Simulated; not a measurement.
## Quasiparticle gap of BAs (honeycomb bilayer)

Wanted: the fundamental gap of BAs (honeycomb bilayer) with a many-body correction, and what it costs.

Main program and level: unnamed code; PBE, then G0W0 on it, plane waves, PAW.

### 1. The starting structure

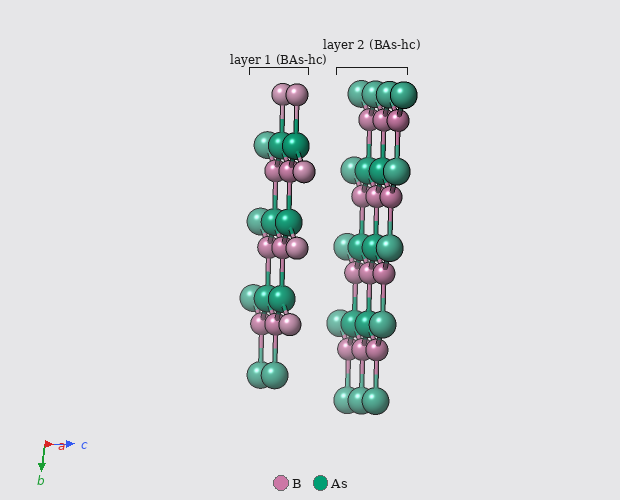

Start, viewed from the side, with the c axis across the page; boron pink, arsenic teal. 2×3×1 cells are drawn. Some periodic images of atoms are drawn too.

The cell holds 4 atoms: 2 B and 2 As. Its edges and angles: a = 3.371 Å, b = 3.371 Å, c = 30.500 Å, α = 90.0°, β = 90.0°, γ = 120.0°. Regions: layer 1 (BAs-hc), 2 atoms (1 B and 1 As); layer 2 (BAs-hc), 2 atoms (1 B and 1 As). Vacuum lies along c.

Coordinates:

```cif
data_structure
_symmetry_space_group_name_H-M 'P 1'
_symmetry_Int_Tables_number 1
_cell_length_a 3.3713
_cell_length_b 3.3713
_cell_length_c 30.5000
_cell_angle_alpha 90.000
_cell_angle_beta 90.000
_cell_angle_gamma 120.000
_cell_volume 300.22
loop_
_atom_site_label
_atom_site_type_symbol
_atom_site_fract_x
_atom_site_fract_y
_atom_site_fract_z
_atom_site_occupancy
B1 B 0.33333 0.66667 0.44130 1
As2 As 0.66667 0.33333 0.43981 1
B3 B 0.00000 0.00000 0.56019 1
As4 As 0.33333 0.66667 0.55849 1
```

The structure was relaxed with PBE-D3(BJ). The runs that relaxed it are not among those shown. The Coulomb interaction is cut off across the vacuum.

### 2. The PBE band structure

Levels along a band path, at the cheap level, show where the edges lie and whether the meshes to come will hold them.

This step: DFT, PBE, plane waves, PAW; PAW set soft_1.

input.yaml

```yaml
crystal:
  lattice:
    - [3.371343881, 0.0, 0.0]
    - [-1.6856719405, 2.9196694459, 0.0]
    - [0.0, 0.0, 30.5]
  atoms:
    - { symbol: B, position: [0.3333333333, 0.6666666667, 0.4413039236] }
    - { symbol: As, position: [0.6666666667, 0.3333333333, 0.4398083649] }
    - { symbol: B, position: [0.0, 0.0, 0.5601916351] }
    - { symbol: As, position: [0.3333333333, 0.6666666667, 0.5584860113] }
  periodic: [true, true, false]
kpoints:
  mp_grid: { grid: [6, 6, 1] }
  band_path:
    path:
      - [0, 0, 0]
      - [0.5, 0, 0]
      - [0.3333333333333, 0.3333333333333, 0]
      - [0, 0, 0]
    npoints: 10
hamiltonian:
  xc: pbe
  pseudopotentials: { kind: paw, paw: { folder: soft_1 } }
scf:
  occupations: { method: fermi_dirac, width: 0.02 }
  n_extra_bands: 5
output:
  eigenvalues: true
  write_density: true
  write_potential: true
  elf: true
  volumetric_format: npy
```

Launch:

```bash
dft run input.yaml --threads 4 --pin off --max-ram 17510MiB --backend cpu --events-out ev --progress --plain --runs-dir out
```

Numbers of over 12 decimals in the logs are rounded to 6 here.

The program printed:

```text
scf.n_extra_bands = 5 over 18 filled bands (N_el = 36.0): the run solves 23 bands
Engine: dft, aarch64-unknown-linux-gnu
Pseudopotentials: kind: paw
Pseudopotential: B, paw, valence charge 3, recommended cutoff 420 eV (normal), soft_1/B.paw
Pseudopotential: As, paw, valence charge 15, recommended cutoff 420 eV (normal), soft_1/As.paw
Functional definition: PBE
  parameter kappa = 0.804
  parameter beta = 0.066725
  exchange = pbe_x(kappa = kappa, mu = beta*pi^2/3)
  correlation = pbe_c(beta = beta)
Crystal: 4 atoms, lattice volume = 300.218 Å³
Basis set: ecut = 420 eV, 5897 PW (Γ)
Bands: 23, of which v1, the nominal top of the filled ones, is band 18 counted from 1 (17 counted from 0)
Symmetry: 6 space group operations
Space group: P3m1 (ITA 156), of the structure as read, at distance tolerance 6.7e-5 Å
k-points: 7 of 36 (time reversal used)
Non-local potential: B, projectors of the file, l = 0: 2, l = 1: 2, l = 2: 1
Non-local potential: As, projectors of the file, l = 0: 2, l = 1: 2, l = 2: 3, l = 3: 1
PAW form: soft (Blöchl's): semilocal exchange-correlation on the pseudo side does not see the compensation charge
PAW one-centre angular grid: B, 110 points (default); XC on 64 Gauss nodes
PAW one-centre angular grid: As, 590 points (default); XC on 64 Gauss nodes
Initial density: superposition of atomic densities (neutral atoms: chi_scale 0, normalization atom)
Initial wavefunctions: pseudopotential atomic-orbital guess
Functional: x = pbe(κ = 0.804, μ = 0.219515), c = pbe(β = 0.066725)
SCF iter   1: F=—  HF=-10023.929021 eV  |F-HF|=—  |Δ(HF+E_count)|=         —  Δρ=3.38e-2  dr2=4.88e0  ethr=3.10e-3  ⟨swp⟩=11.3  Hψ=1085  notcnv=0
preconditioner: auto → LDOS  [insulator: Δε(μ)=0.162 eV  Ē_g=10.416 eV  σ=0.020 eV  W_gap=0.97  n_scr=18 (ndim 8)  ℏωp=8.6 eV  f_vac=0.730  D(μ)=0.19/eV (n_scr^D=2)  ε∞_Penn≈1.7  β→1.0]
SCF iter   2: F=—  HF=-10024.687562 eV  |F-HF|=—  |Δ(HF+E_count)|=   7.59e-1  Δρ=3.56e-2  dr2=6.16e0  ethr=3.10e-3  ⟨swp⟩=5.3  Hψ=455  notcnv=0  defer=6
preconditioner: auto → Resta (q_TF=auto, 1.916 Å⁻¹)  ε∞=1.7  [insulator: Δε(μ)=1.112 eV  Ē_g=9.957 eV  σ=0.020 eV  W_gap=1.00  n_scr=18 (ndim 8)  ℏωp=8.6 eV  f_vac=0.744  D(μ)=0.00/eV (n_scr^D=0)  ε∞_Penn≈1.7  vacuum switching on, ρ_ref=7.2e-3 e/Å³  β→0.5]
SCF iter   3: F=—  HF=-10022.687011 eV  |F-HF|=—  |Δ(HF+E_count)|=    2.00e0  Δρ=6.95e-3  dr2=2.49e-1  ethr=3.10e-3  ⟨swp⟩=4.4  Hψ=385  notcnv=0  defer=6
SCF iter   4: F=—  HF=-10022.660627 eV  |F-HF|=—  |Δ(HF+E_count)|=   2.64e-2  Δρ=3.19e-3  dr2=1.23e-1  ethr=6.92e-4  ⟨swp⟩=3.7  Hψ=343  notcnv=0  defer=7
SCF iter   5: F=—  HF=-10022.646680 eV  |F-HF|=—  |Δ(HF+E_count)|=   1.39e-2  Δρ=1.24e-3  dr2=1.05e-2  ethr=3.41e-4  ⟨swp⟩=3.9  Hψ=316  notcnv=0  defer=6
SCF iter   6: F=—  HF=-10022.645156 eV  |F-HF|=—  |Δ(HF+E_count)|=   1.52e-3  Δρ=5.14e-4  dr2=2.22e-3  ethr=2.93e-5  ⟨swp⟩=3.1  Hψ=298  notcnv=0  defer=6
SCF iter   7: F=—  HF=-10022.644776 eV  |F-HF|=—  |Δ(HF+E_count)|=   3.80e-4  Δρ=1.66e-4  dr2=2.12e-4  ethr=6.16e-6  ⟨swp⟩=2.6  Hψ=238  notcnv=0  defer=6
SCF iter   8: F=—  HF=-10022.644763 eV  |F-HF|=—  |Δ(HF+E_count)|=   1.31e-5  Δρ=4.46e-5  dr2=1.63e-5  ethr=5.90e-7  ⟨swp⟩=3.3  Hψ=283  notcnv=0  defer=6
SCF iter   9: F=—  HF=-10022.644762 eV  |F-HF|=—  |Δ(HF+E_count)|=   6.68e-7  Δρ=1.36e-5  dr2=1.94e-6  ethr=4.52e-8  ⟨swp⟩=3.9  Hψ=338  notcnv=0  defer=6
SCF iter  10: F=—  HF=-10022.644762 eV  |F-HF|=—  |Δ(HF+E_count)|=   7.19e-8  Δρ=5.72e-6  dr2=1.53e-7  ethr=5.39e-9  ⟨swp⟩=2.6  Hψ=209  notcnv=0  defer=6
SCF iter  11: F=-10022.644762 eV  HF=-10022.644762 eV  |F-HF|=2.27e-9  |Δ(HF+E_count)|=   9.35e-9  Δρ=1.17e-6  dr2=5.72e-9  ethr=2.78e-10  ⟨swp⟩=14.3  Hψ=777  notcnv=0
SCF 1 converged in 11 iterations: F = -10022.644762 eV  dr2 = 5.72e-9
  greatest PAW one-centre occupation: 0.999 electrons in one spin orbital (limit 2), on the As atom at site 3 (counted from 0), in its partial waves of l = 2
NSCF: frozen V_eff on 31 k-points
WARN: The output density's exchange-correlation potential varies sharply where the density is thin. Do not read a vacuum level from v_tot or v_xc, or from such a field of the output density. On a cell that repeats whose density bears no net charge and no dipole along the vacuum's axis use v_es (v_loc + v_h of the components); under efield.dipole_correction with no amplitude use v_es + v_field, which holds any externa [...]
SCF converged after 11 iterations
Free energy (F): -10022.644762 eV
Harris-Foulkes:  -10022.644762 eV  (|F-HF|=2.27e-9)
Internal energy: -10022.644762 eV  (E = F + TS)
E sigma→0 (E₀):  -10022.644762 eV
Entropy (-TS):   -0.000000 eV (-0.000 meV/atom)
Fermi energy:    -4.616904 eV
--- Per-component energies (eV) ---
  E_band       = -985.083733
  E_kinetic    = 289.471786
  E_local      = -69912.492503  (includes V_loc(G=0)·N_el)
  E_nonlocal   = -768.150642
  E_hartree    = 34929.460951
  E_xc         = -203.856154
  E_vxc        = -221.260566  (∫ρ·V_xc dr)
  E_paw        = -4184.404869  (= ΣΔE_a)
  E_vpaw       = -231.571649  (= ΣTr[D̂ρ^β])
  E_aug_tail   = 0.000002  (compensation charges beyond the density's cutoff)
  E_ewald      = 29827.326667
  E_smearing   = -0.000000  (= −TS)
  E_closure    = 0.000000  (closes the sum)
  Σ components = -10022.644762   (vs F -10022.644762, Δ=0.00e0)
--- Band table (eV; the first three rows and the last of 7) ---
  k-point 0: bands = [... 14 lower, -6.5882, -6.5882, -6.3188, -6.3188, -1.2925 (-1.2926°), -1.1478 (-1.1480°), -0.9049 (-0.9050°), -0.5522, ... 1 higher]
  k-point 1: bands = [... 14 lower, -8.3274, -7.7345, -7.2988, -7.0187, -1.4128 (-1.4128°), -1.0708 (-1.0707°), -0.7283 (-0.7285°), -0.1144, ... 1 higher]
  k-point 2: bands = [... 14 lower, -8.2924, -8.0052, -7.8730, -6.5679, -2.3483, -2.1023, -1.7948, -1.1888, ... 1 higher]
  k-point 6: bands = [... 14 lower, -11.1016, -10.8319, -5.4007, -4.8771, -4.3567, -3.7359, 1.1884, 1.6420, ... 1 higher]
  ° read free of the cell's end (the report's vacuum.weakly_bound_levels)
```

Wall time 4.5 s (4 threads of Arm Neoverse V1, shared host); peak memory 0.56 GiB.

Reading the cycles: dr2 is the Hartree energy of the density residual (eV), the measure of convergence; HF is the Harris–Foulkes estimate of the energy, which meets the free energy F at convergence.

This step gave:

* filled bands: 18
* gap: 0.5204 eV
* valence top at: K
* conduction bottom at: K
* least direct gap: 0.5204 eV
* cell height: 30.50 Å
* thickness between outer atoms: 3.672 Å
* ionisation potential (top face): 4.753 eV
* electron affinity (top face): 4.232 eV

The gap is direct, at (0.333, 0.333, 0.000).

Electronic bands along the path, in eV, zero at the top of the highest nominally filled band:

| point | band 15 | band 16 | band 17 | band 18 | band 19 | band 20 | band 21 | band 22 |
| --- | --- | --- | --- | --- | --- | --- | --- | --- |
| Γ | -1.71 | -1.71 | -1.44 | -1.44 | 3.58 | 3.73 | 3.97 | 4.32 |
| M | -3.80 | -3.52 | -1.57 | -0.88 | 1.31 | 1.62 | 2.31 | 2.69 |
| K | -6.22 | -5.95 | -0.52 | 0.00 | 0.52 | 1.14 | 6.07 | 6.52 |
| Γ | -1.71 | -1.71 | -1.44 | -1.44 | 3.58 | 3.73 | 3.97 | 4.32 |

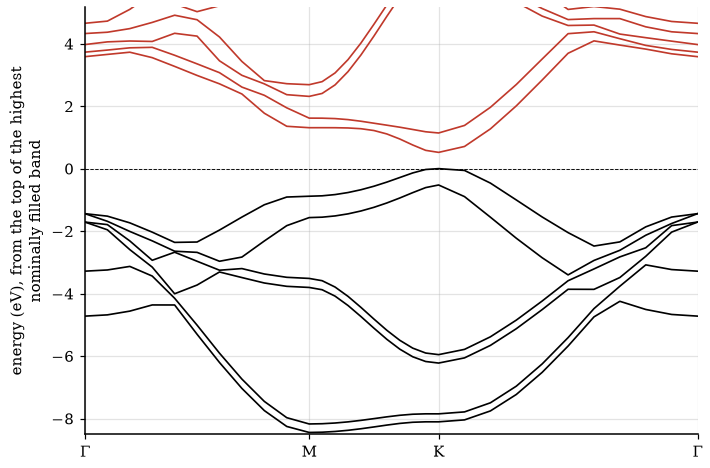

Electronic bands along the path; lines of filled and empty bands in two colours.

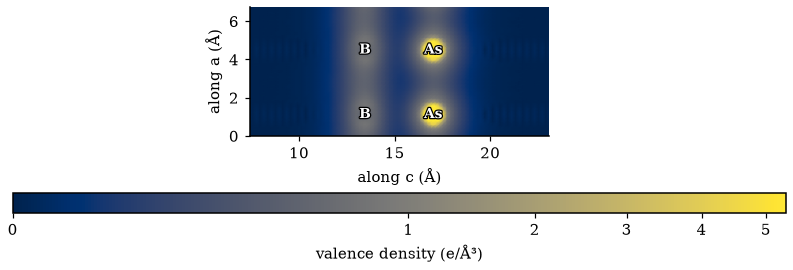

Valence density in the ca plane at fractional y = 0.667, with atoms of B and As within 0.2 Å of it. It is the smooth field of the valence electrons, not physical close to the nuclei. The colour scale is stretched toward low values. The far vacuum is left out of the map.

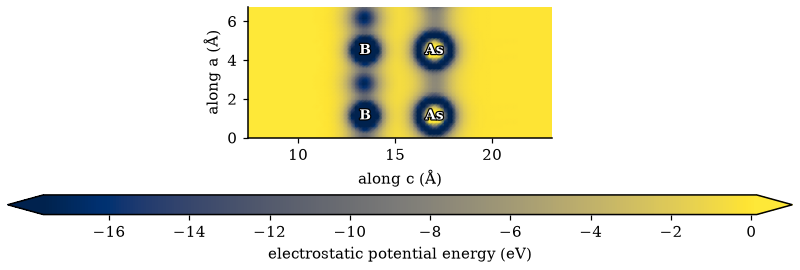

Electrostatic potential energy in the ca plane at fractional y = 0.667, with atoms of B and As within 0.2 Å of it. With pseudopotentials it is smooth inside the atoms' cores, unlike the true potential. The far vacuum is left out of the map.

### 3. One-shot GW

Now the one-shot GW correction: screening in the RPA, then the self-energy of the levels asked for. This step takes PAW set soft_1 files.

This step: G0W0 on PBE, plane waves, PAW; PAW set soft_1.

input.yaml, the sections that differ from step 2:

```yaml
kpoints:
  mp_grid: { grid: [6, 6, 1] }
scf:
  occupations: { method: fixed }
  convergence: { dr2_threshold: 1.0e-10 }
gw:
  n_empty_bands: 442
  ecut_chi: 75.0
  qp_bands: [v2, c2]
  qp_kpoints: band_edges
  screening: { model: contour_deformation }
# crystal, hamiltonian: as in step 2
# output: removed
```

The program printed:

```text
[...]
Crystal: 4 atoms, lattice volume = 300.218 Å³
Basis set: ecut = 420 eV, 5897 PW (Γ)
Bands: 22, of which v1, the nominal top of the filled ones, is band 18 counted from 1 (17 counted from 0)
Symmetry: 6 space group operations
[...]
k-points: 7 of 36 (time reversal used)
[...]
SCF iter   1: F=—  HF=-10023.928711 eV  |F-HF|=—  |Δ(HF+E_count)|=         —  Δρ=3.37e-2  dr2=4.87e0  ethr=3.10e-3  ⟨swp⟩=6.3  Hψ=727  notcnv=0  defer=12
[...]
SCF iter  12: F=-10022.644762 eV  HF=-10022.644762 eV  |F-HF|=2.73e-11  |Δ(HF+E_count)|=  7.15e-10  Δρ=9.61e-8  dr2=3.74e-11  ethr=1.00e-12  ⟨swp⟩=12.3  Hψ=928  notcnv=0
SCF 1 converged in 12 iterations: F = -10022.644762 eV  dr2 = 3.74e-11
[...]
NSCF: frozen V_eff on 7 k-points
G₀W₀ screening: q 1/7
[... further progress lines ...]
SCF converged after 12 iterations
Free energy (F): -10022.644762 eV
[...]
Internal energy: -10022.644762 eV  (E = F + TS)
E sigma→0 (E₀):  -10022.644762 eV
Fermi energy:    -4.877061 eV
[...]
--- Band table (eV; the first three rows and the last of 7) ---
  k-point 0: bands = [... 14 lower, -6.5882, -6.5882, -6.3188, -6.3188, -1.2925 (-1.2926°), -1.1478 (-1.1480°), -0.9049, -0.5522]
  k-point 1: bands = [... 14 lower, -8.3274, -7.7345, -7.2988, -7.0187, -1.4128 (-1.4128°), -1.0708 (-1.0708°), -0.7283, -0.1144]
  k-point 2: bands = [... 14 lower, -8.2924, -8.0052, -7.8730, -6.5679, -2.3484, -2.1024, -1.7948, -1.1888]
  k-point 6: bands = [... 14 lower, -11.1016, -10.8319, -5.4008, -4.8771, -4.3568, -3.7359, 1.1883, 1.6420]
  ° read free of the cell's end (the report's vacuum.weakly_bound_levels)
--- G₀W₀: contour deformation, 7 samples at zero and on the imaginary axis and 2 off it, 36 q-points, 442 empty bands' worth ---
  eigenvalues of the whole cell's RPA ε∞ on this k-mesh (on a slab, of 1 + 4πα/V) = 1.1854, 7.3340, 7.3340; static W/v taken at q = 0 is 0.342883
  bands read: the sum over 460 bands ends inside a degenerate multiplet in 1 slot, whose members it reads at an even weight; the widest, k=0: bands 460 to 461 (counted from 1) at 1/2 each
  gw.qp_kpoints: band_edges: 5 of 7 stored k-points solved, in 1 pass; an edge of the gap read off the rows below is read off those points alone
    valence top: of the k-points left out ik 2 came nearest to being solved in a further pass, in band 18 (counted from 1, as in the quasiparticle table): it holds the edge there only if its correction is more favourable than any solved in that band by at least 1.683 eV; those differ by 0.038 eV
    conduction bottom: of the k-points left out ik 2 came nearest to being solved in a further pass, in band 19 (counted from 1, as in the quasiparticle table): it holds the edge there only if its correction is more favourable than any solved in that band by at least 1.986 eV; those differ by 0.294 eV
  `?` marks the rows in doubt; gw_qp.tsv's column doubts and the gw_qp event give each row's grounds
    ik  band        ε_KS         Σx   Σc(E_QP)       V_xc       Z   E_QP_lin       E_QP  E_QP is
     0    17     -6.3188   -17.6724     2.0032   -15.3616  0.6602    -6.6450    -6.6265  root
     0    18     -6.3188   -17.6724     2.0032   -15.3616  0.6602    -6.6450    -6.6265  root
     0    19     -1.2925    -7.5751    -4.1738   -12.1006  0.6606    -0.9144    -0.9409  root
     0    20     -1.1478    -5.4810    -3.5321    -9.2509  0.6902    -0.9015    -0.9100  root
     1    17     -7.2988   -17.5384     2.2295   -14.9909  0.6448    -7.6373    -7.6169  root
     1    18     -7.0187   -17.5539     2.2098   -15.0206  0.6497    -7.3630    -7.3423  root
     1    19     -1.4128    -8.8551    -4.6628   -13.9653  0.6463    -0.9021    -0.9653  root ?
     1    20     -1.0708    -8.8981    -4.6877   -14.0424  0.6424    -0.5495    -0.6142  root ?
     3    17     -6.4447   -13.5208     1.4436   -11.7688  0.6313    -6.7723    -6.7532  root
     3    18     -5.7607   -13.3878     1.0648   -12.0278  0.6453    -6.0715    -6.0560  root
     3    19     -3.5668    -7.7930    -3.4183   -11.3646  0.6572    -3.4105    -3.4137  root
     3    20     -3.2600    -7.8558    -3.5502   -11.5932  0.6510    -3.0663    -3.0728  root
     5    17     -6.7084   -13.3580     1.5565   -11.4889  0.6245    -7.0382    -7.0210  root
     5    18     -5.6183   -13.5296     0.9583   -12.2857  0.6478    -5.9177    -5.9038  root
     5    19     -3.3891    -7.8230    -3.5031   -11.5044  0.6492    -3.2067    -3.2108  root
     5    20     -2.6956    -8.0128    -3.8614   -12.0836  0.6350    -2.4803    -2.4862  root
     6    17     -5.4008   -12.8815     0.4389   -12.2048  0.6598    -5.6472    -5.6386  root
     6    18     -4.8771   -13.6869     0.6950   -12.6986  0.6593    -5.1853    -5.1703  root
     6    19     -4.3568    -7.8016    -3.1144   -11.0913  0.6506    -4.1774    -4.1815  root
     6    20     -3.7359    -8.6604    -3.1005   -11.9229  0.6548    -3.5706    -3.5740  root
```

The job ended after 4.4 min (4 threads; peak memory 4.1 GiB).

Numbers from this step:

| Item | Value |
| --- | --- |
| bands summed | 460 |
| plane waves in the screening matrix | 469 |
| q-points in the mesh | 36 |
| G0W0 gap on the mesh | 0.9888 eV |
| k of the valence top | 0.3333, 0.3333, 0 |
| k of the conduction bottom | 0.3333, 0.3333, 0 |
| starting gap on the mesh | 0.5203 eV |
| Z at the valence top | 0.6593 |
| Z at the conduction bottom | 0.6506 |
| least direct G0W0 gap on the computed points | 0.9888 eV |

The gap on the mesh goes from 0.52 eV to 0.99 eV, a correction of +0.47 eV. Between the two edge states, bare exchange in place of the xc potential would open the gap by 4.28 eV, and correlation takes back 3.81 eV.

Limits: finite bands, cutoff and mesh; coarse mesh for a sheet; no spin-orbit coupling. v1 is the top filled band, c1 the lowest empty one. Levels before and after the correction, in eV, zero at the valence-band top of each column:

|  | conduction bottom | valence top |
| --- | --- | --- |
| Kohn-Sham | 0.52 | 0.00 |
| G0W0 | 0.99 | 0.00 |

|  | level | occupation | energy (eV) |
| --- | --- | --- | --- |
| Kohn-Sham | (0.333 0.333 0) v2 | 2 | -0.524 |
| Kohn-Sham | (0.333 0.333 0) v1 | 2 | 0.000 |
| Kohn-Sham | (0.333 0.333 0) c1 | 0 | 0.520 |
| Kohn-Sham | (0.333 0.333 0) c2 | 0 | 1.141 |
| G0W0 | (0.333 0.333 0) v2 | 2 | -0.468 |
| G0W0 | (0.333 0.333 0) v1 | 2 | 0.000 |
| G0W0 | (0.333 0.333 0) c1 | 0 | 0.989 |
| G0W0 | (0.333 0.333 0) c2 | 0 | 1.596 |

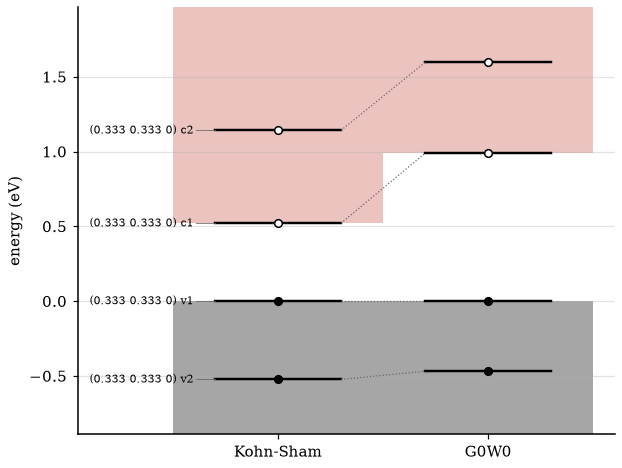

Levels before and after the correction. Shaded: valence and conduction bands. Filled marks are occupied levels, open marks empty ones.

(Continued in part 2 of 2.)

[Paths, hosts, dates, memory and timing lines, banners, echoed tables and standing remarks are left out of the program output.]

[Logs are printed without paths, hosts, clocks, repeated set-up lines and the standing remarks that a program may print on its own settings, such as how far it seeks lower states.]

[Runs of the session that timed out or met a known fault of the program may be left out.]

[Cells called generated may have been cut or substituted from an entry of the Crystallography Open Database or the Materials Project.]

[Hosts, paths, dates, database ids (printed as entryN), source tags and the programs' standing remarks are cut or masked in the printed files.]
